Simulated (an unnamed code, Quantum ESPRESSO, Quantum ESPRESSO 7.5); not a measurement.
## Band offsets of the BP/GaN(110) superlattice, 5 + 5 layers, a = 4.459 Å

Aim: valence and conduction offsets of the BP/GaN(110) superlattice, 5 + 5 layers, a = 4.459 Å from the line-up of mean potentials.

Method: plane-wave DFT, LDA, GBRV ultrasoft pseudopotentials (cross-check by the unnamed code with PAW datasets), in Quantum ESPRESSO 7.5.

### Step 1. The starting structure

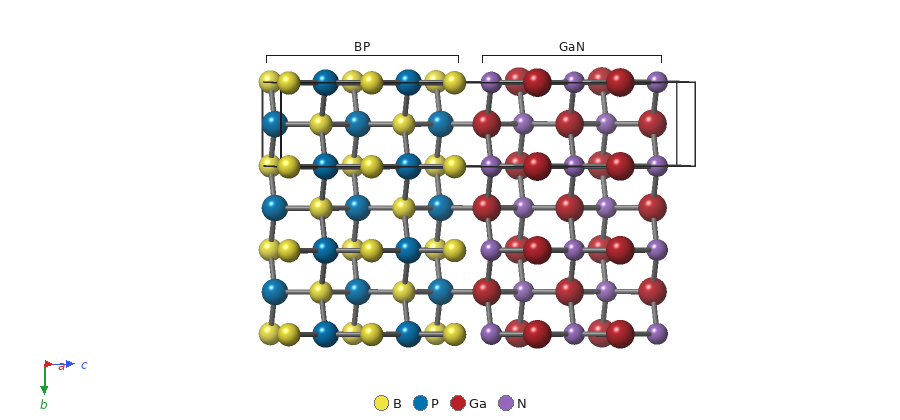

The starting structure, seen from the side, with the c axis across the page (boron yellow, phosphorus blue, gallium red, nitrogen purple). 1×3×1 cells are drawn. Some periodic images of atoms are drawn too.

The cell holds 20 atoms: 5 B, 5 P, 5 Ga and 5 N. Cell: a = 4.459 Å, b = 3.153 Å, c = 15.765 Å, α = 90.0°, β = 90.0°, γ = 90.0°. Regions: BP, 10 atoms (5 B and 5 P); GaN, 10 atoms (5 Ga and 5 N). The structure's axis is c.

As a file:

```xyz
20
Lattice="4.4590 0.0000 0.0000 0.0000 3.1530 0.0000 0.0000 0.0000 15.7649" Properties=species:S:1:pos:R:3 pbc="T T T"
B     0.0000    0.0000    0.0000
P     1.1147    1.5765    0.0000
B     2.2295    1.5765    1.5765
P     3.3442    0.0000    1.5765
B     0.0000    0.0000    3.1530
P     1.1147    1.5765    3.1530
B     2.2295    1.5765    4.7295
P     3.3442    0.0000    4.7295
B     0.0000    0.0000    6.3060
P     1.1147    1.5765    6.3060
Ga    2.2295    1.5765    7.8825
N     3.3442    0.0000    7.8825
Ga    0.0000    0.0000    9.4590
N     1.1147    1.5765    9.4590
Ga    2.2295    1.5765   11.0355
N     3.3442    0.0000   11.0355
Ga    0.0000    0.0000   12.6120
N     1.1147    1.5765   12.6120
Ga    2.2295    1.5765   14.1885
N     3.3442    0.0000   14.1885
```

### Step 2. The superlattice in the unnamed code, atoms held

The atoms stay on the ideal cubic sites, so that each half of the superlattice is the very crystal whose bulk edges are computed below.

The input, input.yaml:

```yaml
crystal:
  lattice:
    - [4.459, 0.0, 0.0]
    - [0.0, 3.1529891373, 0.0]
    - [0.0, 0.0, 15.7649456866]
  atoms:
    - { symbol: B, position: [0.0, 0.0, 0.0] }
    - { symbol: P, position: [0.25, 0.5, 0.0] }
    - { symbol: B, position: [0.5, 0.5, 0.1] }
    - { symbol: P, position: [0.75, 0.0, 0.1] }
    - { symbol: B, position: [0.0, 0.0, 0.2] }
    - { symbol: P, position: [0.25, 0.5, 0.2] }
    - { symbol: B, position: [0.5, 0.5, 0.3] }
    - { symbol: P, position: [0.75, 0.0, 0.3] }
    - { symbol: B, position: [0.0, 0.0, 0.4] }
    - { symbol: P, position: [0.25, 0.5, 0.4] }
    - { symbol: Ga, position: [0.5, 0.5, 0.5] }
    - { symbol: "N", position: [0.75, 0.0, 0.5] }
    - { symbol: Ga, position: [0.0, 0.0, 0.6] }
    - { symbol: "N", position: [0.25, 0.5, 0.6] }
    - { symbol: Ga, position: [0.5, 0.5, 0.7] }
    - { symbol: "N", position: [0.75, 0.0, 0.7] }
    - { symbol: Ga, position: [0.0, 0.0, 0.8] }
    - { symbol: "N", position: [0.25, 0.5, 0.8] }
    - { symbol: Ga, position: [0.5, 0.5, 0.9] }
    - { symbol: "N", position: [0.75, 0.0, 0.9] }
kpoints:
  mp_grid: { grid: [6, 8, 1] }
hamiltonian:
  xc: lda
scf:
  occupations: { method: fermi_dirac, width: 0.02 }
  convergence: { dr2_threshold: 1.0e-08 }
output:
  eigenvalues: true
  write_potential: true
  write_density: true
  volumetric_format: npy
checkpoint:
  write: relax.run
  compress: false
  write_wavefunctions: false
```

Started as:

```sh
$ dft run input.yaml --threads 2 --pin off --max-ram 4096MiB --backend cpu --events-out ev --progress --plain --runs-dir out
```

Numbers of over 12 decimals in the logs are rounded to 6 here.

The program printed:

```text
Engine: dft, x86_64-unknown-linux-gnu
Pseudopotentials: kind: paw
Pseudopotential: B, paw, valence charge 3, recommended cutoff 420 eV (normal), B.paw
Pseudopotential: P, paw, valence charge 5, recommended cutoff 420 eV (normal), P.paw
Pseudopotential: Ga, paw, valence charge 13, recommended cutoff 420 eV (normal), Ga.paw
Pseudopotential: N, paw, valence charge 5, recommended cutoff 420 eV (normal), N.paw
Functional definition: SPW92
  exchange = slater_x
  correlation = pw_c
Crystal: 20 atoms, lattice volume = 221.642 Å³
Basis set: ecut = 420 eV, 4325 PW (Γ)
Bands: 85, of which v1, the nominal top of the filled ones, is band 65 counted from 1 (64 counted from 0)
Symmetry: 4 space group operations
Space group: Pmm2 (ITA 25), of the structure as read, at distance tolerance 6.1e-5 Å
k-points: 20 of 48 (time reversal used)
Non-local potential: B, projectors of the file, l = 0: 2, l = 1: 2, l = 2: 1
Non-local potential: P, projectors of the file, l = 0: 2, l = 1: 2, l = 2: 2
Non-local potential: Ga, projectors of the file, l = 0: 2, l = 1: 2, l = 2: 3, l = 3: 1
Non-local potential: N, projectors of the file, l = 0: 2, l = 1: 2, l = 2: 1
PAW form: soft (Blöchl's): semilocal exchange-correlation on the pseudo side does not see the compensation charge
PAW frozen core: B, regenerated for the run's functional, and the local potential with it (the file was generated under x = pbe(κ = 0.804, μ = 0.219515), c = pbe(β = 0.066725))
PAW frozen core: P, regenerated for the run's functional, and the local potential with it (the file was generated under x = pbe(κ = 0.804, μ = 0.219515), c = pbe(β = 0.066725))
PAW frozen core: Ga, regenerated for the run's functional, and the local potential with it (the file was generated under x = pbe(κ = 0.804, μ = 0.219515), c = pbe(β = 0.066725))
PAW frozen core: N, regenerated for the run's functional, and the local potential with it (the file was generated under x = pbe(κ = 0.804, μ = 0.219515), c = pbe(β = 0.066725))
PAW one-centre angular grid: B, 110 points (default); XC on 64 Gauss nodes
PAW one-centre angular grid: P, 110 points (default); XC on 64 Gauss nodes
PAW one-centre angular grid: Ga, 590 points (default); XC on 64 Gauss nodes
PAW one-centre angular grid: N, 110 points (default); XC on 64 Gauss nodes
Initial density: superposition of atomic densities (neutral atoms: chi_scale 0, normalization atom), corrected by the library's trained network
Initial wavefunctions: pseudopotential atomic-orbital guess
Functional: x = slater, c = lda
SCF iter   1: F=—  HF=-24789.328462 eV  |F-HF|=—  |Δ(HF+E_count)|=         —  Δρ=9.90e-3  dr2=1.98e-1  ethr=1.77e-3  ⟨swp⟩=7.3  Hψ=7764  notcnv=0  defer=69
preconditioner: auto → Resta (q_TF=auto, 2.496 Å⁻¹)  ε∞=4.9  [insulator: Δε(μ)=1.521 eV  Ē_g=14.416 eV  σ=0.020 eV  W_gap=1.00  n_scr=60 (ndim 8)  ℏωp=28.4 eV  f_vac=0.000  D(μ)=0.00/eV (n_scr^D=0)  ε∞_Penn≈4.9]
SCF iter   2: F=—  HF=-24789.283012 eV  |F-HF|=—  |Δ(HF+E_count)|=   4.54e-2  Δρ=4.04e-3  dr2=4.20e-2  ethr=1.52e-4  ⟨swp⟩=2.5  Hψ=2860  notcnv=0  defer=283
SCF iter   3: F=—  HF=-24789.274165 eV  |F-HF|=—  |Δ(HF+E_count)|=   8.85e-3  Δρ=1.23e-3  dr2=2.60e-3  ethr=3.23e-5  ⟨swp⟩=2.6  Hψ=2640  notcnv=0  defer=286
SCF iter   4: F=—  HF=-24789.273176 eV  |F-HF|=—  |Δ(HF+E_count)|=   9.90e-4  Δρ=4.13e-4  dr2=3.82e-4  ethr=2.00e-6  ⟨swp⟩=2.0  Hψ=2785  notcnv=0  defer=286
SCF iter   5: F=—  HF=-24789.273047 eV  |F-HF|=—  |Δ(HF+E_count)|=   1.29e-4  Δρ=1.11e-4  dr2=3.69e-5  ethr=2.94e-7  ⟨swp⟩=2.0  Hψ=2683  notcnv=0  defer=286
SCF iter   6: F=—  HF=-24789.273047 eV  |F-HF|=—  |Δ(HF+E_count)|=   2.44e-7  Δρ=3.88e-5  dr2=2.98e-6  ethr=2.84e-8  ⟨swp⟩=2.0  Hψ=2587  notcnv=0  defer=286
SCF iter   7: F=—  HF=-24789.273121 eV  |F-HF|=—  |Δ(HF+E_count)|=   7.39e-5  Δρ=1.79e-5  dr2=4.86e-7  ethr=2.29e-9  ⟨swp⟩=2.0  Hψ=2934  notcnv=0  defer=286
SCF iter   8: F=—  HF=-24789.273120 eV  |F-HF|=—  |Δ(HF+E_count)|=   4.35e-7  Δρ=4.27e-6  dr2=5.60e-8  ethr=3.74e-10  ⟨swp⟩=2.0  Hψ=2719  notcnv=0  defer=286
SCF iter   9: F=-24789.273120 eV  HF=-24789.273120 eV  |F-HF|=2.01e-9  |Δ(HF+E_count)|=   8.41e-9  Δρ=7.65e-7  dr2=3.03e-9  ethr=7.69e-12  ⟨swp⟩=11.8  Hψ=7234  notcnv=0
SCF 1 converged in 9 iterations: F = -24789.273120 eV  dr2 = 3.03e-9
  greatest PAW one-centre occupation: 0.996 electrons in one spin orbital (limit 2), on the Ga atom at site 12 (counted from 0), in its partial waves of l = 2
SCF converged after 9 iterations
Free energy (F): -24789.273120 eV
Harris-Foulkes:  -24789.273120 eV  (|F-HF|=2.01e-9)
Internal energy: -24789.273120 eV  (E = F + TS)
E sigma→0 (E₀):  -24789.273120 eV
Fermi energy:    10.884502 eV
--- Per-component energies (eV) ---
  E_band       = 70.645517
  E_kinetic    = 1862.783315
  E_local      = -21084.322389  (includes V_loc(G=0)·N_el)
  E_nonlocal   = 2622.026200
  E_hartree    = 10050.728604
  E_xc         = -1120.421191
  E_vxc        = -1185.077466  (∫ρ·V_xc dr)
  E_paw        = -13230.421951  (= ΣΔE_a)
  E_vpaw       = -2246.227477  (= ΣTr[D̂ρ^β])
  E_aug_tail   = -0.000019  (compensation charges beyond the density's cutoff)
  E_ewald      = -3899.504238
  E_core_change = 9.858549  (= ΣΔE_core)
  E_smearing   = -0.000000  (= −TS)
  E_closure    = 0.000000  (closes the sum)
  Σ components = -24789.273120   (vs F -24789.273120, Δ=0.00e0)
--- Band table (eV; the first three rows and the last of 20) ---
  k-point 0: bands = [... 61 lower, 9.6685, 9.9881, 10.0546, 10.0857, 11.7557, 11.9936, 12.2886, 12.5167, ... 16 higher]
  k-point 1: bands = [... 61 lower, 8.7923, 8.9838, 9.4778, 9.9930, 12.2723, 12.5751, 13.0681, 13.2961, ... 16 higher]
  k-point 2: bands = [... 61 lower, 7.9487, 7.9750, 8.3896, 9.6184, 12.1965, 12.4588, 12.9360, 13.0518, ... 16 higher]
  k-point 19: bands = [... 61 lower, 8.2967, 8.3128, 8.4955, 8.7104, 13.1761, 13.6819, 14.1502, 14.3838, ... 16 higher]
```

Elapsed: 16 s, on 2 threads of Intel Xeon Platinum 8488C (Sapphire Rapids), shared host; peak memory 0.66 GiB; 31 s of CPU time.

Read from the output:

- free energy: -24789.2731 eV
- Fermi energy: 10.88 eV
- gap by band count: 1.600 eV
- symmetry operations: 4

### Step 3. SCF with pw.x of bulk BP

Each bulk is run alone at the common lattice constant, to place its band edges against its own mean potential.

Level of this step: plane-wave DFT, LDA, GBRV ultrasoft pseudopotentials (Quantum ESPRESSO 7.5).

System of this step: BP, zinc blende at a = 4.459 Å. The structure is cubic, space group F-43m (No. 216). Conventional cell: a = 4.459 Å, b = 4.459 Å, c = 4.459 Å, α = 90.00°, β = 90.00°, γ = 90.00°. Nearest to B lie 4 P at 1.93 Å. P has 4 B at 1.93 Å nearest. Farther neighbours are not listed.

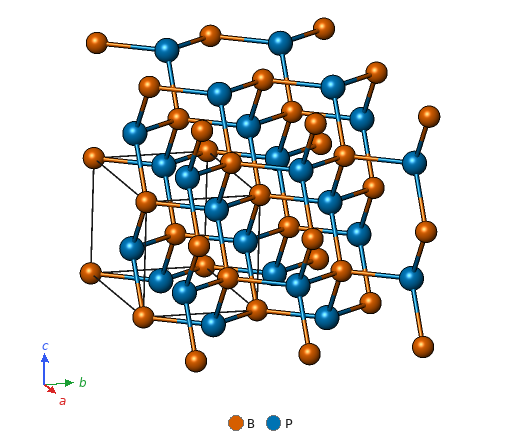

The cell of this step (boron orange, phosphorus blue). 2×2×2 cells are drawn. Some periodic images of atoms are drawn too.

The input, a.in:

```
&control
  prefix = 'a'
  outdir = './out'
  pseudo_dir = './pseudo'
  calculation = 'scf'
  tprnfor = .true.
/
&system
  ibrav = 0
  nat = 4
  ntyp = 2
  ecutwfc = 40
  ecutrho = 200
  occupations = 'smearing'
  smearing = 'fd'
  degauss = 0.002
/
&electrons
  conv_thr = 1e-07
  mixing_beta = 0.5
  electron_maxstep = 120
/
ATOMIC_SPECIES
  B   10.8100  b_lda_v1.4.uspp.F.UPF
  P   30.9738  p_lda_v1.5.uspp.F.UPF
CELL_PARAMETERS angstrom
  4.45900000000000 0.00000000000000 0.00000000000000
  0.00000000000000 3.15298913731081 0.00000000000000
  0.00000000000000 0.00000000000000 3.15298913731081
ATOMIC_POSITIONS crystal
  B   0.000000000000 0.000000000000 0.000000000000
  P   0.250000000000 0.500000000000 0.000000000000
  B   0.500000000000 0.500000000000 0.500000000000
  P   0.750000000000 0.000000000000 0.500000000000
K_POINTS automatic
  6 8 8 0 0 0
```

Started as:

```sh
$ OMP_NUM_THREADS=1 mpirun -n 2 pw.x -nk 2 -in a.in > a.out
```

The program printed:

```text
Program PWSCF v.7.5 starts
[citation notice left out]

     Parallel version (MPI & OpenMP), running on       2 processor cores
     Number of MPI processes:                 2
     Threads/MPI process:                     1

     MPI processes distributed on     1 nodes
[...]
Current dimensions of program PWSCF are:
     Max number of different atomic species (ntypx) = 10
     Max number of k-points (npk) =  40000
     Max angular momentum in pseudopotentials (lmaxx) =  4
     Found identity + ( -0.5000 -0.5000 -0.5000) symmetry
     This is a supercell, fractional translations are disabled
     Message from routine setup:
     using ibrav=0 with symmetry is DISCOURAGED, use correct ibrav instead

     K-points division:     npool     =       2
     Subspace diagonalization in iterative solution of the eigenvalue problem:
     a serial algorithm will be used

     G-vector sticks info
     --------------------
     sticks:   dense  smooth     PW     G-vecs:    dense   smooth      PW
     Sum         799     627    203                14221    10133    1875

     Using Slab Decomposition

     bravais-lattice index     =            0
     lattice parameter (alat)  =       8.4263  a.u.
     unit-cell volume          =     299.1431 (a.u.)^3
     number of atoms/cell      =            4
     number of atomic types    =            2
     number of electrons       =        16.00
     number of Kohn-Sham states=           12
     kinetic-energy cutoff     =      40.0000  Ry
     charge density cutoff     =     200.0000  Ry
     scf convergence threshold =      1.0E-07
     mixing beta               =       0.5000
     number of iterations used =            8  plain     mixing
     Exchange-correlation=  SLA  PZ   NOGX NOGC
                           (   1   1   0   0   0   0   0)

     celldm(1)=   8.426289  celldm(2)=   0.000000  celldm(3)=   0.000000
     celldm(4)=   0.000000  celldm(5)=   0.000000  celldm(6)=   0.000000

     crystal axes: (cart. coord. in units of alat)
               a(1) = (   1.000000   0.000000   0.000000 )
               a(2) = (   0.000000   0.707107   0.000000 )
               a(3) = (   0.000000   0.000000   0.707107 )

     reciprocal axes: (cart. coord. in units 2 pi/alat)
               b(1) = (  1.000000  0.000000  0.000000 )
               b(2) = (  0.000000  1.414214  0.000000 )
               b(3) = (  0.000000  0.000000  1.414214 )

     PseudoPot. # 1 for B  read from file:
     ./pseudo/b_lda_v1.4.uspp.F.UPF
     Pseudo is Ultrasoft + core correction, Zval =  3.0
     Generated by new atomic code, or converted to UPF format
     Using radial grid of  781 points,  4 beta functions with:
                l(1) =   0
                l(2) =   0
                l(3) =   1
                l(4) =   1
     Q(r) pseudized with  8 coefficients,  rinner =    1.100   1.100   1.100

     PseudoPot. # 2 for P  read from file:
     ./pseudo/p_lda_v1.5.uspp.F.UPF
     Pseudo is Ultrasoft + core correction, Zval =  5.0
     Generated by new atomic code, or converted to UPF format
     Using radial grid of  903 points,  6 beta functions with:
                l(1) =   0
                l(2) =   0
                l(3) =   1
                l(4) =   1
                l(5) =   2
                l(6) =   2
     Q(r) pseudized with  8 coefficients,  rinner =    1.300   1.300   1.300
                                                       1.300   1.300

     atomic species   valence    mass     pseudopotential
     B                 3.00    10.81000     B ( 1.00)
     P                 5.00    30.97380     P ( 1.00)

      8 Sym. Ops. (no inversion) found

   Cartesian axes

     site n.     atom                  positions (alat units)
         1        B      tau(   1) = (   0.0000000   0.0000000   0.0000000  )
         2        P      tau(   2) = (   0.2500000   0.3535534   0.0000000  )
         3        B      tau(   3) = (   0.5000000   0.3535534   0.3535534  )
         4        P      tau(   4) = (   0.7500000   0.0000000   0.3535534  )

     number of k points=    60  Fermi-Dirac smearing, width (Ry)=  0.0020
                       cart. coord. in units 2pi/alat
        k(    1) = (   0.0000000   0.0000000   0.0000000), wk =   0.0052083
        k(    2) = (   0.0000000   0.0000000   0.1767767), wk =   0.0208333
        k(    3) = (   0.0000000   0.0000000   0.3535534), wk =   0.0208333
        k(    4) = (   0.0000000   0.0000000   0.5303301), wk =   0.0208333
        k(    5) = (   0.0000000   0.0000000  -0.7071068), wk =   0.0104167
        k(    6) = (   0.0000000   0.1767767   0.1767767), wk =   0.0208333
        k(    7) = (   0.0000000   0.1767767   0.3535534), wk =   0.0416667
        k(    8) = (   0.0000000   0.1767767   0.5303301), wk =   0.0416667
        k(    9) = (   0.0000000   0.1767767  -0.7071068), wk =   0.0208333
        k(   10) = (   0.0000000   0.3535534   0.3535534), wk =   0.0208333
[...]
k(   60) = (  -0.5000000  -0.7071068  -0.7071068), wk =   0.0052083

     Dense  grid:    14221 G-vectors     FFT dimensions: (  40,  27,  27)

     Smooth grid:    10133 G-vectors     FFT dimensions: (  36,  24,  24)

     Initial potential from superposition of free atoms

     starting charge      15.9992, renormalised to      16.0000
     Starting wfcs are   16 randomized atomic wfcs

     Self-consistent Calculation

     iteration #  1     ecut=    40.00 Ry     beta= 0.50
     Davidson diagonalization with overlap
     ethr =  1.00E-02,  avg # of iterations =  3.5

     total energy              =     -43.96754844 Ry
     estimated scf accuracy    <       0.36820605 Ry

     iteration #  2     ecut=    40.00 Ry     beta= 0.50
[...]
total energy              =     -44.01838356 Ry
     estimated scf accuracy    <       0.02089877 Ry

     iteration #  3     ecut=    40.00 Ry     beta= 0.50
[...]
total energy              =     -44.01913481 Ry
     estimated scf accuracy    <       0.00332685 Ry

     iteration #  4     ecut=    40.00 Ry     beta= 0.50
[...]
total energy              =     -44.01962655 Ry
     estimated scf accuracy    <       0.00011559 Ry

     iteration #  5     ecut=    40.00 Ry     beta= 0.50
[...]
c_bands:  1 eigenvalues not converged
[...]
total energy              =     -44.01968539 Ry
     estimated scf accuracy    <       0.00023654 Ry

     iteration #  6     ecut=    40.00 Ry     beta= 0.50
[...]
total energy              =     -44.01972560 Ry
     estimated scf accuracy    <       0.00000041 Ry

     iteration #  7     ecut=    40.00 Ry     beta= 0.50
[...]
total energy              =     -44.01972727 Ry
     estimated scf accuracy    <       0.00000125 Ry

     iteration #  8     ecut=    40.00 Ry     beta= 0.50
[...]
total energy              =     -44.01972757 Ry
     estimated scf accuracy    <       0.00000072 Ry

     iteration #  9     ecut=    40.00 Ry     beta= 0.50
[...]
End of self-consistent calculation

          k = 0.0000 0.0000 0.0000 (  1245 PWs)   bands (ev):

    -6.1341  -1.0296   0.9797   5.4417   5.4417   9.7388   9.7389   9.7389
    10.9433  11.2411  13.1985  13.1985

          k = 0.0000 0.0000 0.1768 (  1268 PWs)   bands (ev):

    -5.9384  -0.9578   1.1096   4.4188   5.6054   8.6049   8.9359   9.6436
    11.2432  12.6659  13.3888  13.6186

          k = 0.0000 0.0000 0.3536 (  1252 PWs)   bands (ev):

    -5.3575  -1.0000   1.4339   3.1511   6.0827   6.6478   7.3346   9.2967
    11.7722  13.9624  14.3054  15.0277

          k = 0.0000 0.0000 0.5303 (  1278 PWs)   bands (ev):

    -4.4142  -1.8331   2.0071   3.2369   4.7513   5.6779   6.8254   8.6270
    12.5944  14.3946  14.9198  16.0445

          k = 0.0000 0.0000-0.7071 (  1272 PWs)   bands (ev):

    -3.1720  -3.1720   3.1505   3.1505   4.2480   4.2480   7.7321   7.7322
    13.5939  13.5939  16.2443  16.2444

          k = 0.0000 0.1768 0.1768 (  1271 PWs)   bands (ev):

    -5.7432  -0.8774   1.2295   4.5647   4.6139   8.5034   8.5035   8.6078
    12.5197  12.5492  13.0499  14.8548

[...]
the Fermi energy is    10.3056 ev

!    total energy              =     -44.01972770 Ry
     estimated scf accuracy    <          1.2E-10 Ry
     smearing contrib. (-TS)   =      -0.00000000 Ry
     internal energy E=F+TS    =     -44.01972770 Ry

     The total energy is F=E-TS. E is the sum of the following terms:
     one-electron contribution =      14.38090949 Ry
     hartree contribution      =       2.42483617 Ry
     xc contribution           =     -18.11547512 Ry
     ewald contribution        =     -42.70999824 Ry

     convergence has been achieved in   9 iterations

     Forces acting on atoms (cartesian axes, Ry/au):

     atom    1 type  1   force =     0.00000000    0.00000000    0.00000000
     atom    2 type  2   force =     0.00000006    0.00000000    0.00000000
     atom    3 type  1   force =     0.00000000    0.00000000    0.00000000
     atom    4 type  2   force =    -0.00000006    0.00000000    0.00000000

     Total force =     0.000000     Total SCF correction =     0.000005
     SCF correction compared to forces is large: reduce conv_thr to get better values

[...]
=------------------------------------------------------------------------------=
   JOB DONE.
=------------------------------------------------------------------------------=
```

Numbers from this step:

- free energy: -598.9189 eV
- Fermi energy: 10.31 eV

The run needed 9 iterations to bring the estimated error under 1e-07 Ry.

(Part 1 of 7 ends here.)

[Logs are printed without paths, hosts, clocks, repeated set-up lines and the standing remarks that a program may print on its own settings, such as how far it seeks lower states.]

[Hosts, paths, dates, database ids (printed as entryN), source tags and the programs' standing remarks are cut or masked in the printed files.]

[Maps of the electrostatic potential energy from the unnamed code leave out the sawtooth potential of an applied field or a dipole correction, so their vacuum need not be flat; planar profiles and work functions include it.]
